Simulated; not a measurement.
## C₂H₆AlN: single-point calculation

System: C₂H₆AlN, multiplicity 3.
Method: r2SCAN0/6-31G*, UKS.

The run did not end well. The geometry is that of the parent species in another charge or spin state. The geometry comes from this level: PBE0-D4/def2-TZVP.

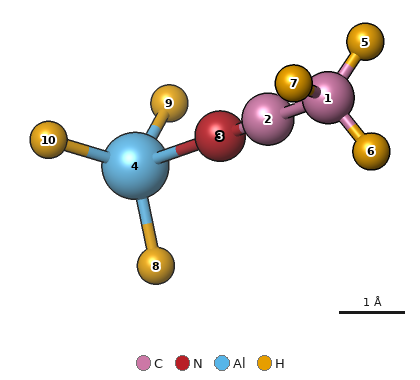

*The structure (ball-and-stick view, seen at a tilt; atoms are numbered from 1 in the order of the input). Sticks mark near contacts.*

What the run reported

| quantity | value |
| --- | --- |
| outcome | stopped at the time limit |
| hardware | 1 thread of Arm Neoverse V2, 24 GiB of memory available, shared host |
| wall time | 3 min |
| peak memory | 0.51 GiB |

Diagnosis

The run was cut off by its time limit, so the output is incomplete.

Input
```yaml
crystal:
  periodic: [false, false, false]
  atoms:
    - {symbol: C, position_ang: [-0.999500, 1.544300, -1.216600]}
    - {symbol: C, position_ang: [-0.344500, 0.533500, -0.424400]}
    - {symbol: "N", position_ang: [0.175300, -0.267700, 0.204000]}
    - {symbol: Al, position_ang: [1.099600, -1.682300, 1.317900]}
    - {symbol: H, position_ang: [-1.498900, 2.258500, -0.560000]}
    - {symbol: H, position_ang: [-1.738400, 1.077100, -1.869700]}
    - {symbol: H, position_ang: [-0.261100, 2.069000, -1.825000]}
    - {symbol: H, position_ang: [0.538100, -2.991100, 0.588600]}
    - {symbol: H, position_ang: [0.491000, -1.317100, 2.752000]}
    - {symbol: H, position_ang: [2.621300, -1.275300, 1.036200]}
basis:
  gaussian:
    orbitals: 6-31G_st_-spherical.json
accuracy: high
magnetization:
  spin_polarized: true
  initial_magnetization: 2
hamiltonian:
  xc: {name: r2SCAN0}
output:
  orbitals: {seedname: orbitals}
```

Launched with:
```bash
dft run in.yaml --threads 1 --pin off --max-ram 3480MiB --events-out events.jsonl --progress --plain --runs-dir runs
```

Output
```
Functional definition: r2SCAN0
  name "r2SCAN0"
  parameter a = 0.25
  parameter k0 = 0.174
  parameter k1 = 0.065
  parameter a1 = 4.9479
  exchange = (1 - a)*r2scan_x(k0 = k0, k1 = k1, a1 = a1) + a*exact_x
  correlation = r2scan_c
1653 factors; integrals over basis functions are off by at most 3.9e-9 eV
mean field evaluation 1: about -10241.1798 eV, gradient 3.5e1 eV
mean field evaluation 2: about -10215.4782 eV, gradient 6.5e1 eV
mean field evaluation 4: about -10247.5044 eV, gradient 4.4e0 eV
mean field evaluation 8: about -10247.7321 eV, gradient 7.1e-1 eV
mean field evaluation 16: about -10247.9974 eV, gradient 6.0e-2 eV
mean field evaluation 32: about -10248.0004 eV, gradient 9.2e-3 eV
mean field evaluation 64: about -10248.0009 eV, gradient 6.8e-5 eV
```
